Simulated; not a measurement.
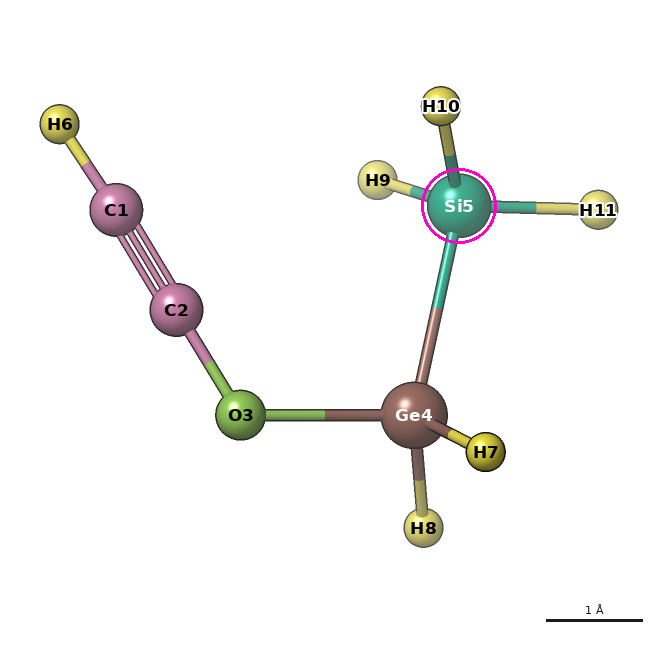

Orthographic view. Atoms fade into the background with distance from the viewer. The geometry was computed by an optimisation with PBE-D4/def2-SVP. No frequency run is at hand to confirm it as a minimum.

### Which atoms are bonded to the circled atom?

The circled atom is Si5; it is bonded to Ge4, H9, H10, H11.

### What is the shortest path along bonds from the circled atom to C1?

Si5–Ge4–O3–C2–C1, 4 bonds; through space the two are 3.72 Å apart.

### Of Ge4 and H8, which is nearer the viewer?

Ge4; the bond to H8 points away from the viewer, so it looks shorter than its 1.55 Å.

### Which atom is farthest from the viewer?

H9, 1.8 Å behind the mean position.

A run of the calculation behind this (11 atoms in its input) took 13 s on 4 threads of Arm Neoverse V1. The host was shared, and the program was a development build.
